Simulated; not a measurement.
# 5-layer F-CC-F chair (AA) in a perpendicular field

Wanted: the out-of-plane response of the 5-layer F-CC-F chair (AA). A positive field points along +c.

Method: plane-wave DFT, PBE-D3(BJ), built-in PAW.

### Step 1. Starting point

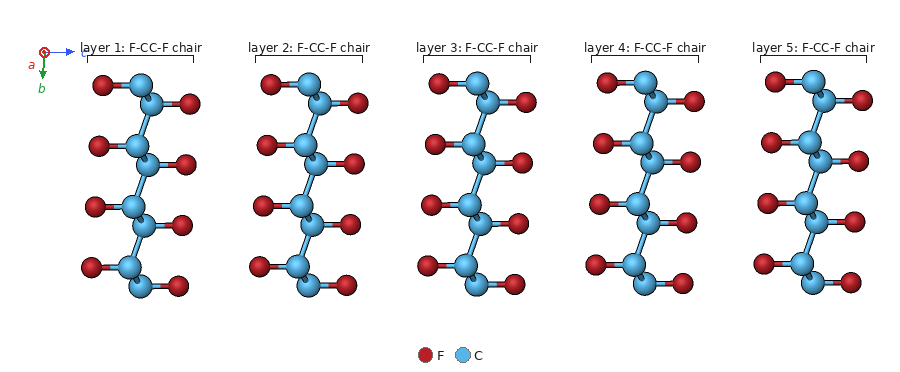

The starting structure, seen from the side, with the c axis across the page (fluorine red, carbon blue). 1×4×1 cells are drawn.

The cell holds 20 atoms: 10 F and 10 C. Cell: a = 2.508 Å, b = 2.508 Å, c = 44.633 Å, α = 90.0°, β = 90.0°, γ = 120.0°. Regions: layer 1: F-CC-F chair, 4 atoms (2 F and 2 C); layer 2: F-CC-F chair, 4 atoms (2 F and 2 C); layer 3: F-CC-F chair, 4 atoms (2 F and 2 C); layer 4: F-CC-F chair, 4 atoms (2 F and 2 C); layer 5: F-CC-F chair, 4 atoms (2 F and 2 C). Vacuum lies along c.

### Step 2. Relaxation

The starting cell is a guess, so the in-plane lattice and the atoms are relaxed first, with the slab cut off from its images along the normal. The program lengthens the vector along the normal by itself, so c and the volume that it reports differ from the typed ones.

Input file input.yaml:

```yaml
crystal:
  lattice:
    - [2.508, 0.0, 0.0]
    - [-1.254, 2.1719917127, 0.0]
    - [0.0, 0.0, 44.6333333333]
  atoms:
    - { symbol: F, position: [0.6666666667, 0.3333333333, 0.2016430172] }
    - { symbol: C, position: [0.6666666667, 0.3333333333, 0.2314413742] }
    - { symbol: C, position: [0.3333333333, 0.6666666667, 0.2427931292] }
    - { symbol: F, position: [0.3333333333, 0.6666666667, 0.2725914862] }
    - { symbol: F, position: [0.6666666667, 0.3333333333, 0.3330843913] }
    - { symbol: C, position: [0.6666666667, 0.3333333333, 0.3628827483] }
    - { symbol: C, position: [0.3333333333, 0.6666666667, 0.3742345034] }
    - { symbol: F, position: [0.3333333333, 0.6666666667, 0.4040328603] }
    - { symbol: F, position: [0.6666666667, 0.3333333333, 0.4645257655] }
    - { symbol: C, position: [0.6666666667, 0.3333333333, 0.4943241225] }
    - { symbol: C, position: [0.3333333333, 0.6666666667, 0.5056758775] }
    - { symbol: F, position: [0.3333333333, 0.6666666667, 0.5354742345] }
    - { symbol: F, position: [0.6666666667, 0.3333333333, 0.5959671397] }
    - { symbol: C, position: [0.6666666667, 0.3333333333, 0.6257654966] }
    - { symbol: C, position: [0.3333333333, 0.6666666667, 0.6371172517] }
    - { symbol: F, position: [0.3333333333, 0.6666666667, 0.6669156087] }
    - { symbol: F, position: [0.6666666667, 0.3333333333, 0.7274085138] }
    - { symbol: C, position: [0.6666666667, 0.3333333333, 0.7572068708] }
    - { symbol: C, position: [0.3333333333, 0.6666666667, 0.7685586258] }
    - { symbol: F, position: [0.3333333333, 0.6666666667, 0.7983569828] }
  periodic: [true, true, false]
kpoints:
  mp_grid: { grid: [18, 18, 1] }
hamiltonian:
  xc: pbe
  dispersion: d3bj
scf:
  occupations: { method: fermi_dirac, width: 0.05 }
  convergence: { dr2_threshold: 1.0e-09 }
relax:
  f_tol: 0.004
  max_steps: 90
  cell: {}
output:
  write_potential: true
  write_density: true
  volumetric_format: npy
```

Run with:

```
dft run input.yaml --threads 8 --pin off --max-ram 12288MiB --backend cpu --events-out ev --progress --plain --runs-dir out
```

Numbers of over 12 decimals in the logs are rounded to 6 here.

The program printed:

```text
Warning: crystal.periodic: the lattice vector that does not repeat stood 0.000° off the slab's normal, 44.633 Å along it as the deck builds it. The run solves the slab on a vector along the normal, 77.067 Å long, with every atom where it was (on the deck's vector they left 18.00 Å outside them, and the widest stretch free of ions among them is 2.70 Å). A fractional position that the run reports is one of the run's ce [...]
Warning: relax.cell: scf.convergence.dr2_threshold = 1e-9 eV is looser than the 1.49031173198e-10 eV advised for a relaxation that steers and ends on the stress (1e-10 eV for each atom of the cell: 20, times the square of relax.cell.stress_2d_tol = 0.05 N/m over 36.6 Å (the atoms' height at the walk's start and 5 Å past either face), 1.365e-2 GPa, over a crystal's default 0.05). What an SCF threshold leaves in a stress goes as its square root, and in the free energy as the threshold itself, and one threshold admits the most on a small cell: [figures from the program's tests cut] Set scf.convergence.dr2_threshold to 1.49031173198e-10 eV or tighter. [rest of the remark cut]
crystal.periodic: the lattice vector that does not repeat stood 0.000° off the slab's normal, 44.633 Å along it as the deck builds it. The run solves the slab on a vector along the normal, 77.067 Å long, with every atom where it was (on the deck's vector they left 18.00 Å outside them, and the widest stretch free of ions among them is 2.70 Å). A fractional position that the run reports is one of the run's cell, which [...]
Engine: dft, aarch64-unknown-linux-gnu
Pseudopotentials: kind: paw
Pseudopotential: F, paw, valence charge 7, recommended cutoff 420 eV (normal), F.paw
Pseudopotential: C, paw, valence charge 4, recommended cutoff 420 eV (normal), C.paw
Functional definition: PBE
  parameter kappa = 0.804
  parameter beta = 0.066725
  exchange = pbe_x(kappa = kappa, mu = beta*pi^2/3)
  correlation = pbe_c(beta = beta)
Crystal: 20 atoms, lattice volume = 419.810 Å³
Basis set: ecut = 420 eV, 8195 PW (Γ), exchange–correlation on 36×36×1080 points (8 copies of the dense FFT grid, shifted against one another)
Bands: 75, of which v1, the nominal top of the filled ones, is band 55 counted from 1 (54 counted from 0)
Symmetry: 12 space group operations
Space group: P-3m1 (ITA 164), of the structure as read, at distance tolerance 7.5e-5 Å
k-points: 37 of 324
Non-local potential: F, projectors of the file, l = 0: 2, l = 1: 2, l = 2: 1
Non-local potential: C, projectors of the file, l = 0: 2, l = 1: 2, l = 2: 1
PAW form: soft (Blöchl's): semilocal exchange-correlation on the pseudo side does not see the compensation charge
PAW one-centre angular grid: F, 110 points (default); XC on 64 Gauss nodes
PAW one-centre angular grid: C, 110 points (default); XC on 64 Gauss nodes
Initial density: superposition of atomic densities (neutral atoms: chi_scale 0, normalization atom), corrected by the library's trained network
Initial wavefunctions: pseudopotential atomic-orbital guess
Functional: x = pbe(κ = 0.804, μ = 0.219515), c = pbe(β = 0.066725)
SCF iter   1: F=—  HF=-10582.285609 eV  |F-HF|=—  |Δ(HF+E_count)|=         —  Δρ=5.89e-3  dr2=5.39e-2  ethr=1.77e-3  ⟨swp⟩=10.9  Hψ=18542  notcnv=0  defer=186
preconditioner: auto → Resta (q_TF=auto, 2.182 Å⁻¹)  ε∞=1.9  [insulator: Δε(μ)=3.083 eV  Ē_g=19.557 eV  σ=0.050 eV  W_gap=1.00  n_scr=52 (ndim 8)  ℏωp=19.0 eV  f_vac=0.626  D(μ)=0.00/eV (n_scr^D=0)  ε∞_Penn≈1.9  vacuum switching on, ρ_ref=2.8e-2 e/Å³]
SCF iter   2: F=—  HF=-10582.281181 eV  |F-HF|=—  |Δ(HF+E_count)|=   4.43e-3  Δρ=2.76e-3  dr2=1.22e-2  ethr=4.90e-5  ⟨swp⟩=3.5  Hψ=6852  notcnv=0  defer=520
SCF iter   3: F=—  HF=-10582.282475 eV  |F-HF|=—  |Δ(HF+E_count)|=   1.29e-3  Δρ=1.01e-3  dr2=3.00e-3  ethr=1.11e-5  ⟨swp⟩=2.8  Hψ=5183  notcnv=0  defer=520
SCF iter   4: F=—  HF=-10582.282386 eV  |F-HF|=—  |Δ(HF+E_count)|=   8.82e-5  Δρ=1.52e-4  dr2=4.95e-5  ethr=2.73e-6  ⟨swp⟩=2.8  Hψ=4806  notcnv=0  defer=520
SCF iter   5: F=—  HF=-10582.282535 eV  |F-HF|=—  |Δ(HF+E_count)|=   1.49e-4  Δρ=6.11e-5  dr2=1.21e-5  ethr=4.50e-8  ⟨swp⟩=3.6  Hψ=6157  notcnv=0  defer=520
SCF iter   6: F=—  HF=-10582.282531 eV  |F-HF|=—  |Δ(HF+E_count)|=   3.86e-6  Δρ=2.20e-5  dr2=1.49e-6  ethr=1.10e-8  ⟨swp⟩=2.8  Hψ=4562  notcnv=0  defer=520
SCF iter   7: F=—  HF=-10582.282605 eV  |F-HF|=—  |Δ(HF+E_count)|=   7.41e-5  Δρ=9.05e-6  dr2=1.80e-7  ethr=1.35e-9  ⟨swp⟩=3.2  Hψ=4873  notcnv=0  defer=520
SCF iter   8: F=—  HF=-10582.282606 eV  |F-HF|=—  |Δ(HF+E_count)|=   2.63e-7  Δρ=1.83e-6  dr2=8.41e-9  ethr=1.64e-10  ⟨swp⟩=2.8  Hψ=5195  notcnv=0  defer=520
SCF iter   9: F=—  HF=-10582.282606 eV  |F-HF|=—  |Δ(HF+E_count)|=   1.68e-9  Δρ=7.54e-7  dr2=1.23e-9  ethr=1.00e-12  ⟨swp⟩=11.8  Hψ=21751  notcnv=0
SCF iter  10: F=-10582.282606 eV  HF=-10582.282606 eV  |F-HF|=2.21e-9  |Δ(HF+E_count)|=   2.76e-9  Δρ=1.59e-7  dr2=4.89e-11  ethr=1.00e-12  ⟨swp⟩=9.8  Hψ=18218  notcnv=0
SCF 1 converged in 10 iterations: F = -10582.282606 eV  dr2 = 4.89e-11
  greatest PAW one-centre occupation: 0.935 electrons in one spin orbital (limit 2), on the F atom at site 15 (counted from 0), in its partial waves of l = 0
relax step   1: F+E_penalty+E_count = -10582.28260570 eV  Δ(F+E_penalty+E_count) = +0.000e0 eV  max|allowed force component| = 1.754e0 eV/Å  Δτ_max = 0.0000 Å  P = +55.416 N/m  Ω = 419.810 Å³  fix = [c, alpha, beta]  reactions: c +0.000 N/m  (10 SCF iters, accepted)
Crystal: 20 atoms, lattice volume = 439.682 Å³
Basis set: ecut = 420 eV, 8783 PW (Γ), exchange–correlation on 36×36×1080 points (8 copies of the dense FFT grid, shifted against one another)
Initial density: handed on by an earlier stage of this run
Initial wavefunctions: those handed on with the density
iter 1 solved again at ethr=1.95e-4 eV; its pass at ethr=3.10e-3 eV (dr2=2.14e-1 eV) is discarded
SCF iter   1: F=—  HF=-10583.073118 eV  |F-HF|=—  |Δ(HF+E_count)|=         —  Δρ=8.02e-3  dr2=2.17e-1  ethr=1.95e-4  ⟨swp⟩=5.2  Hψ=16657  notcnv=0  defer=93
preconditioner: auto → Resta (q_TF=auto, 2.166 Å⁻¹)  ε∞=2.0  [insulator: Δε(μ)=2.985 eV  Ē_g=19.026 eV  σ=0.050 eV  W_gap=1.00  n_scr=52 (ndim 8)  ℏωp=18.6 eV  f_vac=0.629  D(μ)=0.00/eV (n_scr^D=0)  ε∞_Penn≈2.0  vacuum switching on, ρ_ref=2.6e-2 e/Å³]
SCF iter   2: F=—  HF=-10583.012885 eV  |F-HF|=—  |Δ(HF+E_count)|=   6.02e-2  Δρ=3.65e-3  dr2=3.06e-2  ethr=1.95e-4  ⟨swp⟩=4.5  Hψ=5571  notcnv=0  defer=79
SCF iter   3: F=—  HF=-10583.010974 eV  |F-HF|=—  |Δ(HF+E_count)|=   1.91e-3  Δρ=1.39e-3  dr2=3.65e-3  ethr=2.78e-5  ⟨swp⟩=3.1  Hψ=5898  notcnv=0  defer=171
[...]
iter 1 solved again at ethr=2.03e-7 eV; its pass at ethr=3.10e-3 eV (dr2=2.23e-4 eV) is discarded
SCF iter   1: F=—  HF=-10583.250238 eV  |F-HF|=—  |Δ(HF+E_count)|=         —  Δρ=2.61e-6  dr2=3.77e-9  ethr=2.03e-7  ⟨swp⟩=6.6  Hψ=30899  notcnv=0  defer=4
eigensolver tolerance schedule: the retry pair's looser diagonalisation over-reported the residual by 59095.73 of it (diagonalisation noise at an unbounded share of the residual, at the tolerance the schedule requests for it); recorded, not acted on — ethr = c·dr2/N_el stays at c = 1.0e-1
preconditioner: auto → Resta (q_TF=auto, 2.157 Å⁻¹)  ε∞=2.0  [insulator: Δε(μ)=3.008 eV  Ē_g=18.513 eV  σ=0.050 eV  W_gap=1.00  n_scr=52 (ndim 8)  ℏωp=18.4 eV  f_vac=0.626  D(μ)=0.00/eV (n_scr^D=0)  ε∞_Penn≈2.0  vacuum switching on, ρ_ref=2.5e-2 e/Å³]
SCF iter   2: F=—  HF=-10583.250616 eV  |F-HF|=—  |Δ(HF+E_count)|=   3.78e-4  Δρ=1.22e-6  dr2=9.53e-10  ethr=1.00e-12  ⟨swp⟩=19.4  Hψ=33946  notcnv=0
iter 3 met the thresholds in force, and the SCF goes on: an eigenvalue changes by 9.67 meV, over its tolerance of 1.03 meV (output.eigenvalues, Limitations)
SCF iter   3: F=-10583.250622 eV  HF=-10583.250619 eV  |F-HF|=2.91e-6  |Δ(HF+E_count)|=   3.09e-6  Δρ=7.03e-7  dr2=2.32e-10  ethr=1.00e-12  ⟨swp⟩=10.3  Hψ=18540  notcnv=0
iter 4 met the thresholds in force, and the SCF goes on: an eigenvalue changes by 8.22 meV, over its tolerance of 1.03 meV (output.eigenvalues, Limitations)
SCF iter   4: F=-10583.250622 eV  HF=-10583.250622 eV  |F-HF|=1.78e-7  |Δ(HF+E_count)|=   2.73e-6  Δρ=1.58e-7  dr2=6.67e-11  ethr=1.00e-12  ⟨swp⟩=11.5  Hψ=19858  notcnv=0
Mixer restart at iter 4: flushing history
SCF iter   5: F=-10583.250622 eV  HF=-10583.250622 eV  |F-HF|=2.40e-10  |Δ(HF+E_count)|=   1.78e-7  Δρ=3.08e-7  dr2=4.38e-10  ethr=1.00e-12  ⟨swp⟩=10.6  Hψ=19513  notcnv=0
SCF 16 converged in 5 iterations: F = -10583.250622 eV  dr2 = 4.38e-10
relax step  16: F+E_penalty+E_count = -10583.25062185 eV  Δ(F+E_penalty+E_count) = -1.866e-4 eV  max|allowed force component| = 1.028e-4 eV/Å  Δτ_max = 0.0000 Å  P = +0.005 N/m  Ω = 450.331 Å³  fix = [c, alpha, beta]  reactions: c +0.000 N/m  stress off target by 4.82e-3 N/m on what of the cell is left free  SCF on the basis re-selected at this cell (its energy is not comparable with the rows above)  (5 SCF iters)
basis re-selected at this cell: Δ(F+E_penalty+E_count) = -1.866e-4 eV, ΔP = +0.003 N/m vs the last step (what re-selecting the basis moved, of the pressure what is left beyond the Pulay correction that the steps carried, after the strain that the cell walked since its last selection, with what the two solves' SCF thresholds leave and, on support functions, any second-order correction that the steps lacked; it is no m [...]
WARN: The output density's exchange-correlation potential varies sharply where the density is thin. Do not read a vacuum level from v_tot or v_xc, or from such a field of the output density. On a cell that repeats whose density bears no net charge and no dipole along the vacuum's axis use v_es (v_loc + v_h of the components); under efield.dipole_correction with no amplitude use v_es + v_field, which holds any externa [...]
SCF converged after 5 iterations
an eigenvalue changed by more than its tolerance at an iteration that met the thresholds in force, so the SCF went on 2 times, its first undamped step at iteration 4: the last check found none over its tolerance
Free energy (F): -10583.250622 eV
Harris-Foulkes:  -10583.250622 eV  (|F-HF|=2.40e-10)
Internal energy: -10583.250622 eV  (E = F + TS)
E sigma→0 (E₀):  -10583.250622 eV
Fermi energy:    -6.127436 eV
--- Per-component energies (eV) ---
  E_band       = -1911.825739
  E_kinetic    = 2958.165869
  E_local      = -1779751.288855  (includes V_loc(G=0)·N_el)
  E_nonlocal   = 997.642008
  E_hartree    = 888107.458312
  E_xc         = -1270.620678
  E_vxc        = -1608.678626  (∫ρ·V_xc dr)
  E_paw        = -2993.711026  (= ΣΔE_a)
  E_vpaw       = -722.600068  (= ΣTr[D̂ρ^β])
  E_aug_tail   = 0.020870  (compensation charges beyond the density's cutoff)
  E_ewald      = 881370.781799
  E_disp       = -1.698920  (pairwise vdW)
  E_smearing   = -0.000000  (= −TS)
  E_closure    = 0.000000  (closes the sum)
  Σ components = -10583.250622   (vs F -10583.250622, Δ=0.00e0)
--- Forces (eV/Å), atoms counted from 1 ---
  atom   1  F     -0.00000000     0.00000000    -0.00001644
  atom   2  C      0.00000000    -0.00000000     0.00005062
  atom   3  C     -0.00000000     0.00000000    -0.00008977
  atom   4  F      0.00000000    -0.00000000    -0.00003577
  atom   5  F     -0.00000000     0.00000000     0.00005487
  atom   6  C      0.00000000    -0.00000000     0.00009148
  atom   7  C      0.00000000     0.00000000    -0.00007103
  atom   8  F      0.00000000    -0.00000000    -0.00005574
  atom   9  F     -0.00000000     0.00000000     0.00009317
  atom  10  C      0.00000000    -0.00000000     0.00010277
  atom  11  C      0.00000000     0.00000000    -0.00010277
  atom  12  F      0.00000000    -0.00000000    -0.00009317
  atom  13  F     -0.00000000     0.00000000     0.00005574
  atom  14  C      0.00000000    -0.00000000     0.00007103
  atom  15  C     -0.00000000     0.00000000    -0.00009148
  atom  16  F      0.00000000    -0.00000000    -0.00005487
  atom  17  F     -0.00000000     0.00000000     0.00003577
  atom  18  C      0.00000000    -0.00000000     0.00008977
  atom  19  C      0.00000000     0.00000000    -0.00005062
  atom  20  F      0.00000000    -0.00000000     0.00001644
  max |Σ_I F_I| component: 6.48e-17 eV/Å
--- 2D stress c σ (N/m, compression-positive) ---
        0.004820      -0.000000       0.000000
       -0.000000       0.004820       0.000000
        0.000000       0.000000       0.000000
  P = ½ c Tr σ = 0.0048 N/m
--- Band table (eV; the first three rows and the last of 37) ---
  k-point 0: bands = [... 51 lower, -7.6938, -7.6938, -7.6922, -7.6922, -4.6841, -4.5934, -4.4613, -4.3187, ... 16 higher]
  k-point 1: bands = [... 51 lower, -7.7781, -7.7741, -7.7707, -7.7688, -4.5056, -4.4148, -4.2822, -4.1383, ... 16 higher]
  k-point 2: bands = [... 51 lower, -7.9784, -7.9733, -7.9689, -7.9662, -4.0859, -3.9979, -3.8690, -3.7280, ... 16 higher]
  k-point 36: bands = [... 51 lower, -10.7361, -10.7001, -10.6657, -10.6413, 1.2073, 1.2073, 1.2288, 1.2288, ... 16 higher]
  ° read free of the cell's end (the report's vacuum.weakly_bound_levels)
--- Relaxed structure (13 steps of the walk, 13 accepted, 3 SCFs on fresh bases) ---
  F+E_penalty+E_count = -10583.25062185 eV   max|allowed force component| = 1.028e-4 eV/Å   (the final SCF, on the basis selected at the relaxed cell)
  cell:  # Å, volume = 450.3309 Å³
    - [2.597570, 0.0, 0]
    - [-1.298785, 2.249562, 0]
    - [0, 0, 77.066667]
  atoms:
    - { symbol: F, position: [0.666667, 0.333333, 0.114669] }
    - { symbol: C, position: [0.666667, 0.333333, 0.132465] }
    - { symbol: C, position: [0.333333, 0.666667, 0.138851] }
    - { symbol: F, position: [0.333333, 0.666667, 0.156642] }
    - { symbol: F, position: [0.666667, 0.333333, 0.191663] }
    - { symbol: C, position: [0.666667, 0.333333, 0.209454] }
    - { symbol: C, position: [0.333333, 0.666667, 0.215839] }
    - { symbol: F, position: [0.333333, 0.666667, 0.233630] }
    - { symbol: F, position: [0.666667, 0.333333, 0.268593] }
    - { symbol: C, position: [0.666667, 0.333333, 0.286384] }
    - { symbol: C, position: [0.333333, 0.666667, 0.292769] }
    - { symbol: F, position: [0.333333, 0.666667, 0.310560] }
    - { symbol: F, position: [0.666667, 0.333333, 0.345522] }
    - { symbol: C, position: [0.666667, 0.333333, 0.363313] }
    - { symbol: C, position: [0.333333, 0.666667, 0.369698] }
    - { symbol: F, position: [0.333333, 0.666667, 0.387489] }
    - { symbol: F, position: [0.666667, 0.333333, 0.422510] }
    - { symbol: C, position: [0.666667, 0.333333, 0.440301] }
    - { symbol: C, position: [0.333333, 0.666667, 0.446688] }
    - { symbol: F, position: [0.333333, 0.666667, 0.464483] }
```

The job ended after 3.3 min (8 threads of Arm Neoverse V2, shared host; peak memory 2.3 GiB; 26 min of CPU time).

Relaxation path:

```csv
step,energy less that of the first step (eV),largest force component (eV/Å),volume (Å³)
1,0.0000,1.7544,419.81
2,-0.7281,0.8417,439.68
3,-0.8286,0.1718,445.99
4,-0.8277,0.0203,447.74
5,-0.8294,0.0111,447.32
6,-0.8304,0.0048,447.06
7,-0.8307,0.0085,447.00
8,-0.8306,0.0092,447.08
9,-0.8304,0.0047,447.15
10,-0.8303,0.0013,447.18
11*,-0.9617,0.0074,447.18
12,-0.9593,0.0022,449.90
13,-0.9583,0.0019,450.25
14*,-0.9681,0.0023,450.25
15,-0.9678,0.0001,450.33
16*,-0.9680,0.0001,450.33
```

Relaxation steps marked * repeat the geometry before them on a plane-wave basis chosen anew for their cell, so energy and pressure can jump there.

The run keeps the 12 symmetry operations that it works with, so distortions that break them were not tested.

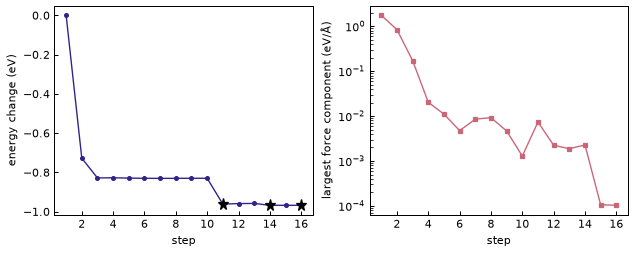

Energy and largest force along the relaxation. Stars mark steps on a basis chosen anew.

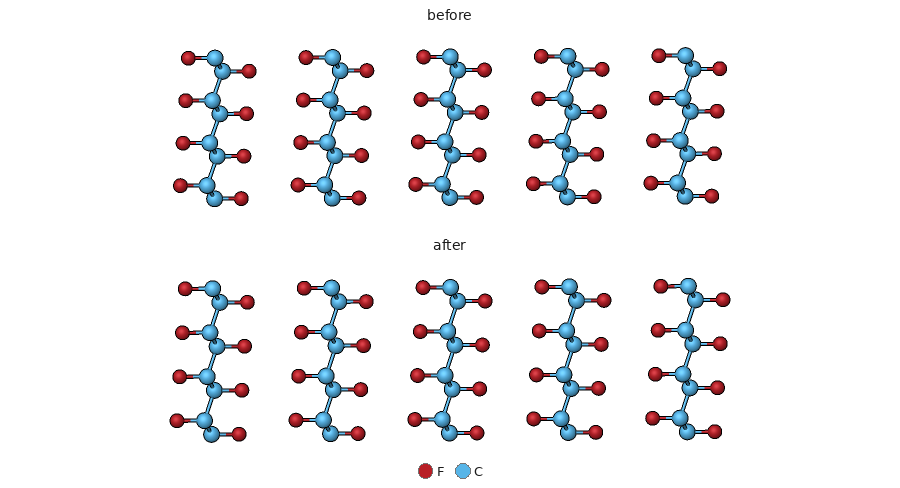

The structure before and after the relaxation, drawn at the same scale.

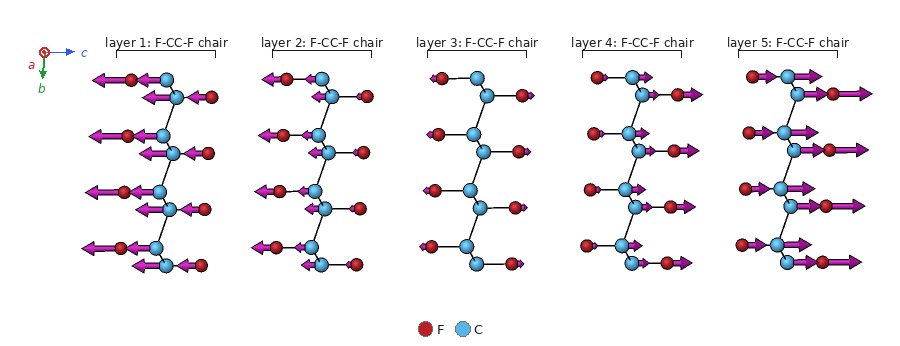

Displacements in the relaxation, exaggerated, measured against the changing cell; the longest in the cell stands for 0.16 Å. 1×4×1 cells are drawn.

```csv
cell as run,before,after,change
a (Å),2.508,2.598,+3.6 %
b (Å),2.508,2.598,+3.6 %
```

The atoms that moved most (Å, along periodic axes as changes of fractional coordinates times the final cell, across vacuum about the mean position):

```csv
atom,dx,dy,dz,length
F20,0.000,0.000,0.163,0.163
F1,0.000,0.000,-0.163,0.163
C3,0.000,0.000,-0.136,0.136
C18,0.000,0.000,0.136,0.136
C2,0.000,0.000,-0.121,0.121
C19,0.000,0.000,0.121,0.121
F16,0.000,0.000,0.096,0.096
F5,0.000,0.000,-0.096,0.096
```

This step gave:

```
gap on the k-mesh : 3.008 eV
```

The lattice constant a goes from 2.508 to 2.598 Å.

(Part 1 of 3 ends here.)

[Logs are printed without paths, hosts, clocks, repeated set-up lines and the standing remarks that a program may print on its own settings, such as how far it seeks lower states.]

[Hosts, paths, dates, database ids (printed as entryN), source tags and the programs' standing remarks are cut or masked in the printed files.]

[Maps of the electrostatic potential energy from the program leave out the sawtooth potential of an applied field or a dipole correction, so their vacuum need not be flat; planar profiles and work functions include it.]
